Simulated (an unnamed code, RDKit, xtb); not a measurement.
# C4H4FNS2: ranking a sample of isomers

Which of a sample of isomers of C4H4FNS2 is the most stable in the gas at 298.15 K, and what are its properties? The sample is small against all isomers, and the most stable one of this formula need not be in it.

The funnel: GFN2-xTB relaxations, single points with a density functional, relaxations at PBE-D3(BJ)/def2-SVP, harmonic vibrations (at GFN2-xTB), and a last energy at a higher level. All values are calculated.

## Step 1: Possible bonding patterns

Isomers were taken from a list of plausible structures; this is a sample, not all of them. That gives 4 candidates.

Candidates are built by distance geometry, with a force field where one applies, in up to four conformers (letters a to d).

## Step 2: First filter: tight binding

All 6 starts are relaxed the same way. One of them, c438a (taken from a list of tautomers, embedded by distance geometry and MMFF94), in full:

File start.xyz:

```xyz
12
c438a
C     -1.149124    -1.036613    -0.466672
C     -2.023937     0.050298    -0.768431
C     -1.254543     1.377064    -0.559540
C      0.025945     1.203022     0.266154
F     -0.239101     1.469420     1.609280
N     -1.422907    -2.324390    -0.620171
S     -1.779882     2.807493    -1.087670
S      0.402456    -0.602598     0.148184
H     -2.369445    -2.413898    -0.947570
H     -2.909788     0.077430    -0.101807
H     -2.376857     0.040427    -1.825588
H      0.801428     1.790058    -0.069493
```

Run with:

```sh
$ xtb start.xyz --gfn 2 --opt
```

Log, cut to the lines that bear on the results:

```text
* xtb version 6.7.1
[...]
          :  # basis functions                  48          :
[...]
          :  # electrons                        44          :
[...]
          :  Hamiltonian                  GFN2-xTB          :
[...]
          :  net charge                          0          :
          :  unpaired electrons                  0          :
[...]
   *** convergence criteria satisfied after 12 iterations ***
[...]
   *** GEOMETRY OPTIMIZATION CONVERGED AFTER 18 ITERATIONS ***
[...]
   *** convergence criteria satisfied after 3 iterations ***
[...]
         ::                     SUMMARY                     ::
         :::::::::::::::::::::::::::::::::::::::::::::::::::::
         :: total energy             -24.699570678152 Eh    ::
         :: gradient norm              0.000696320549 Eh/a0 ::
         :: HOMO-LUMO gap              1.398252841671 eV    ::
         ::.................................................::
         :: SCC energy               -24.919792846008 Eh    ::
         :: -> isotropic ES            0.028481980394 Eh    ::
         :: -> anisotropic ES          0.002105188402 Eh    ::
         :: -> anisotropic XC          0.011104069153 Eh    ::
         :: -> dispersion             -0.011444137399 Eh    ::
         :: repulsion energy           0.220222167856 Eh    ::
         :: add. restraining           0.000000000000 Eh    ::
         :: total charge               0.000000000000 e     ::
         :::::::::::::::::::::::::::::::::::::::::::::::::::::
[...]
        22        2.0000           -0.3917459             -10.6599 (HOMO)
        23                         -0.3403611              -9.2617 (LUMO)
[...]
     #   Z          covCN         q      C6AA      α(0)
     1   6          2.877     0.151    24.723     8.151
     2   6          3.900    -0.074    21.863     6.647
     3   6          3.056     0.075    26.265     8.405
     4   6          3.705     0.170    18.005     6.066
     5   9          0.802    -0.223    11.474     4.001
     6   7          1.843    -0.304    28.722     7.943
     7  16          1.049    -0.164   146.052    20.439
     8  16          2.191    -0.056   143.396    20.154
     9   1          0.860     0.168     1.288     1.778
    10   1          0.924     0.100     1.782     2.087
    11   1          0.924     0.080     1.983     2.202
    12   1          0.924     0.078     2.005     2.214
[...]
     #   Z sym  total        # sym  WBO       # sym  WBO       # sym  WBO
 ---------------------------------------------------------------------------
     1   6      3.963 --     6      1.886     8      1.062     2      0.950
     2   6      3.995 --     3      1.052    11      0.957     1      0.950
                            10      0.912
     3   6      3.969 --     7      1.828     2      1.052     4      0.995
     4   6      3.905 --     3      0.995     8      0.959    12      0.958
                             5      0.943
     5   9      1.051 --     4      0.943
     6   7      3.096 --     1      1.886     9      0.931     8      0.131
     7  16      2.063 --     3      1.828
     8  16      2.352 --     1      1.062     4      0.959     6      0.131
     9   1      0.972 --     6      0.931
    10   1      0.990 --     2      0.912
    11   1      0.994 --     2      0.957
[...]
molecular dipole:
                 x           y           z       tot (Debye)
 q only:       -0.407      -0.260      -0.251
   full:       -0.787      -0.046      -0.196       2.064
molecular quadrupole (traceless):
[...]
          | TOTAL ENERGY              -24.699570678152 Eh   |
          | GRADIENT NORM               0.000696320549 Eh/α |
          | HOMO-LUMO GAP               1.398252841671 eV   |
           -------------------------------------------------
[...]
```

## Step 3: Distinct minima at GFN2-xTB

6 of the 6 relaxations converged; the search merged 1 into others by its test of bonds and energy. 5 distinct structures remain:

```tsv
label	start	SMILES after	spin	energy (kcal/mol)
c400a	drawn	NC1=CC(=S)[C@@H](F)S1	singlet	0.0
c299a	drawn	Nc1cc(S)c(F)s1	singlet	1.8
c555a	drawn	N=C1CC(S)=C(F)S1	singlet	5.3
c555b	drawn	N=C1CC(S)=C(F)S1	singlet	11.8
c438a	drawn	N=C1CC(=S)[C@@H](F)S1	singlet	13.5
```

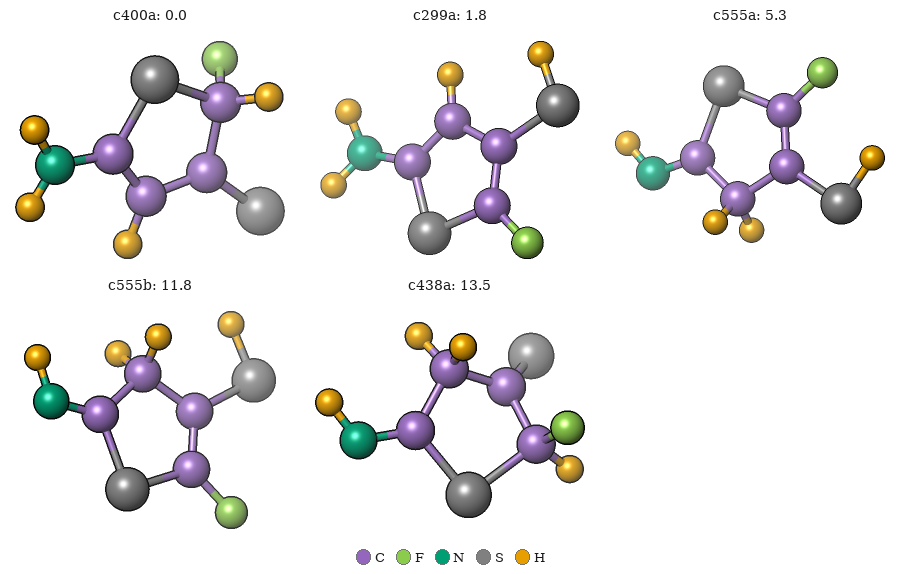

The 5 lowest minima that did not fall apart, with their GFN2-xTB energies in kcal/mol.

## Step 4: Single points on the low minima

A choice of the minima (the low ones first, few conformers of a pattern, up to a cap) and the lowest that fell apart get a single point at r2SCAN-D4/def2-SVP on the tight-binding geometry, and one at HF/STO-3G for comparison. Some singlets are also tried as triplets at the same geometry (label ending in t). The first, c400a:

File input.yaml:

```yaml
crystal:
  periodic: [false, false, false]
  atoms:
    - {symbol: C, position_ang: [-1.151162, 0.312272, 0.722536]}
    - {symbol: C, position_ang: [-1.369794, 1.599668, 0.305644]}
    - {symbol: C, position_ang: [-1.146502, 2.588833, 1.270748]}
    - {symbol: C, position_ang: [-0.784434, 1.998198, 2.620252]}
    - {symbol: F, position_ang: [-1.755854, 2.229728, 3.545326]}
    - {symbol: N, position_ang: [-1.273412, -0.807234, -0.004842]}
    - {symbol: S, position_ang: [-1.230109, 4.215924, 1.093325]}
    - {symbol: S, position_ang: [-0.608997, 0.187176, 2.383747]}
    - {symbol: H, position_ang: [-1.591647, -0.756463, -0.956602]}
    - {symbol: H, position_ang: [-1.110840, -1.705750, 0.412464]}
    - {symbol: H, position_ang: [-1.682378, 1.848134, -0.692461]}
    - {symbol: H, position_ang: [0.149916, 2.398502, 3.028612]}
basis:
  gaussian:
    orbitals: def2-SVP
hamiltonian:
  xc: {name: r2SCAN}
  dispersion: d4
scf:
  lower_state_search: off
output: {orbitals: {seedname: orbitals}}
```

Run with:

```sh
$ dft run input.yaml --threads 2 --pin off --max-ram 5220MiB --events-out events.jsonl --progress --plain --runs-dir runs
```

Log, cut to the lines that bear on the results:

```text
Warning: RAYON_NUM_THREADS=2 ignored (pool sized by the plan → 2); use --threads N
Functional definition: r2SCAN
  name "r2SCAN"
[...]
1594 factors; their error is unknown
[...]
mean field -30071.27020643 eV, -1105.0987970474 hartree, gradient 5.7e-6 eV, S^2 0.000000; 0 other end points of the search recorded, 0 dependent functions left out
reference -30071.27021515 eV, -1105.0987973678 hartree; 38, 38 occupied and 102, 102 virtual orbitals, 1594 factors
Total energy: -30071.37297022 eV, -1105.1025735471 hartree
Checks for a lower state left out: stability, starts, cluster_reference, orbital_swaps, neighbouring_geometries, increment
```

It took 4.2 s on 2 threads of Arm Neoverse V1, shared host; peak memory 0.19 GiB.

Relative energies in kcal/mol, each column from its lowest structure that stays in one piece:

```tsv
label	SMILES	spin	GFN2-xTB	HF/STO-3G	r2SCAN-D4/def2-SVP
c400a	NC1=CC(=S)[C@@H](F)S1	singlet	0.0	15.0	0.0
c299a	Nc1cc(S)c(F)s1	singlet	1.8	0.0	9.9
c555a	N=C1CC(S)=C(F)S1	singlet	5.3	2.2	14.0
c438a	N=C1CC(=S)[C@@H](F)S1	singlet	13.5	13.1	14.2
c555b	N=C1CC(S)=C(F)S1	singlet	11.8	2.3	17.6
c400at	NC1=CC(=S)[C@@H](F)S1	triplet	–	–	48.8
c299at	Nc1cc(S)c(F)s1	triplet	–	–	84.9
c555at	N=C1CC(S)=C(F)S1	triplet	–	–	92.8
```

## Step 5: Third filter: density-functional geometries

4 candidates are relaxed at PBE-D3(BJ)/def2-SVP (chosen among the lowest in one piece). The first, c400a:

Changes to input.yaml since step 4:

```diff
@@ -8,3 +8,3 @@
     - {symbol: F, position_ang: [-1.755854, 2.229728, 3.545326]}
-    - {symbol: N, position_ang: [-1.273412, -0.807234, -0.004842]}
+    - {symbol: "N", position_ang: [-1.273412, -0.807234, -0.004842]}
     - {symbol: S, position_ang: [-1.230109, 4.215924, 1.093325]}
@@ -16,9 +16,5 @@
 basis:
-  gaussian:
-    orbitals: def2-SVP
-hamiltonian:
-  xc: {name: r2SCAN}
-  dispersion: d4
-scf:
-  lower_state_search: off
-output: {orbitals: {seedname: orbitals}}
+  gaussian: {orbitals: def2-SVP}
+hamiltonian: {xc: {name: PBE}, dispersion: d3bj}
+scf: {lower_state_search: off}
+relax: {f_tol: 0.006}
```

Run with:

```sh
$ dft run input.yaml --threads 2 --pin off --max-ram 5220MiB --events-out events.jsonl --progress --plain --runs-dir runs
```

Log, cut to the lines that bear on the results:

```text
Warning: RAYON_NUM_THREADS=2 ignored (pool sized by the plan → 2); use --threads N
[...]
Functional definition: PBE
  name "PBE"
[...]
1594 factors; their error is unknown
[...]
mean field -30058.32653928 eV, -1104.6231260531 hartree, gradient 7.8e-6 eV, S^2 0.000000; 0 other end points of the search recorded, 0 dependent functions left out
[...]
reference -30058.32656841 eV, -1104.6231271237 hartree; 38, 38 occupied and 102, 102 virtual orbitals, 1594 factors
relax step   1: F+E_penalty+E_count = -30058.71828901 eV  Δ(F+E_penalty+E_count) = +0.000e0 eV  max|allowed force component| = 8.389e-1 eV/Å  Δτ_max = 0.0000 Å  (22 SCF iters, accepted)
[...]
relax step   7: F+E_penalty+E_count = -30058.80703709 eV  Δ(F+E_penalty+E_count) = -4.448e-5 eV  max|allowed force component| = 8.921e-3 eV/Å  Δτ_max = 0.0040 Å  (24 SCF iters, accepted)
[...]
Atom 3 at    -0.787515     2.005471     2.635322 Å, force     0.000027     0.000116     0.000904 eV/Å
Atom 4 at    -1.757048     2.269578     3.564520 Å, force     0.000403    -0.000018    -0.000246 eV/Å
Atom 5 at    -1.270165    -0.824999    -0.005413 Å, force     0.000882     0.001470    -0.000815 eV/Å
Atom 6 at    -1.256680     4.259488     1.137419 Å, force    -0.000047    -0.000755    -0.000104 eV/Å
Atom 7 at    -0.615917     0.158919     2.403298 Å, force    -0.000340    -0.000382    -0.000009 eV/Å
Atom 8 at    -1.564307    -0.776986    -0.979499 Å, force    -0.000942    -0.000278    -0.000011 eV/Å
Atom 9 at    -1.129151    -1.743512     0.410986 Å, force    -0.000289    -0.000295     0.000268 eV/Å
Atom 10 at    -1.690526     1.850142    -0.733174 Å, force     0.000162     0.000366     0.000479 eV/Å
Atom 11 at     0.183364     2.387699     3.013575 Å, force    -0.000265     0.000266    -0.000098 eV/Å
Dipole moment:     0.128432    -1.251888    -0.533244 e Å
Checks for a lower state left out: stability, starts, cluster_reference, orbital_swaps, neighbouring_geometries, increment
```

It took 23 s on 2 threads of Arm Neoverse V1, shared host; peak memory 0.19 GiB.

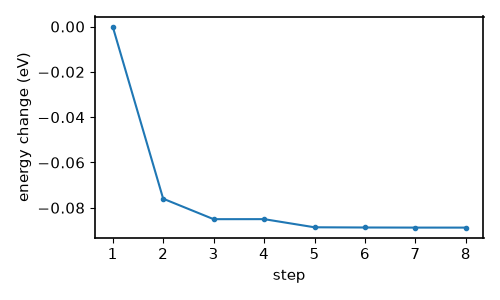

Energy along the run, all evaluated steps.

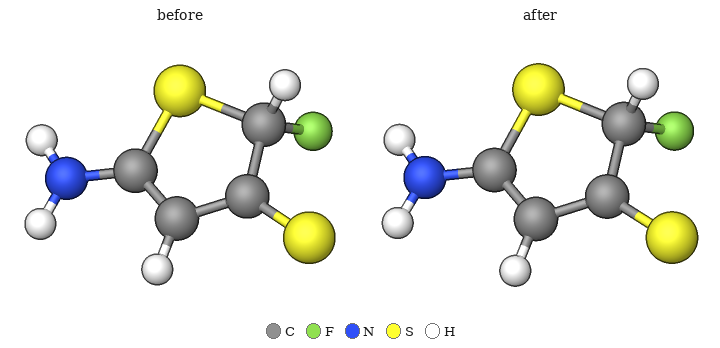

Before and after, at one scale.

After the run. Bond lengths: C1–C2 1.393 Å, C2–C3 1.418 Å, C3–C4 1.539 Å, C4–F5 1.369 Å, C1–N6 1.351 Å, C3–S7 1.658 Å, C1–S8 1.766 Å, C4–S8 1.869 Å, N6–H9 1.019 Å, N6–H10 1.018 Å, C2–H11 1.098 Å, C4–H12 1.110 Å. Some angles: C1–C2–C3 114.9°, C2–C1–N6 126.8°, C2–C1–S8 115.0°, N6–C1–S8 118.2°, C2–C3–C4 111.8°, C2–C3–S7 129.7°, C4–C3–S7 118.4°, C3–C4–F5 111.4°, C3–C4–S8 107.4°, F5–C4–S8 109.9°.

## Step 6: Ranking at PBE-D3(BJ)/def2-SVP

```tsv
label	spin	r2SCAN-D4/def2-SVP (kcal/mol)	PBE-D3(BJ)/def2-SVP, relaxed (kcal/mol)	time
c400a	singlet	0.0	0.0	23 s
c299a	singlet	9.9	7.7	56 s
c555a	singlet	14.0	12.1	20 s
c438a	singlet	14.2	12.4	26 s
```

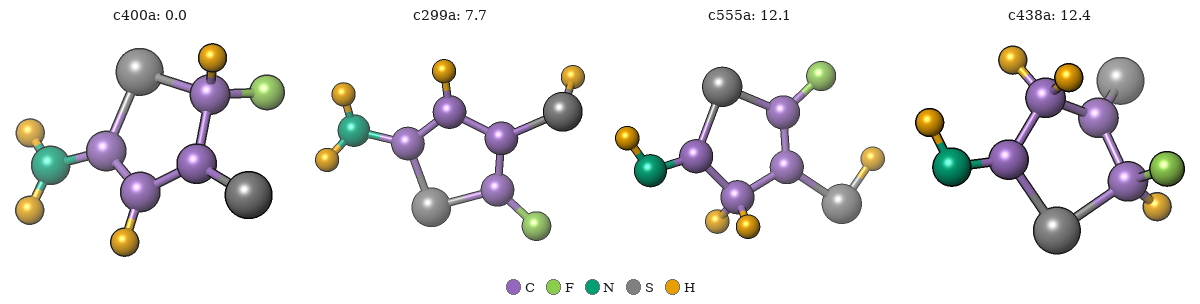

The relaxed structures, with energies at PBE-D3(BJ)/def2-SVP in kcal/mol.

(Continued in part 2 of 2.)
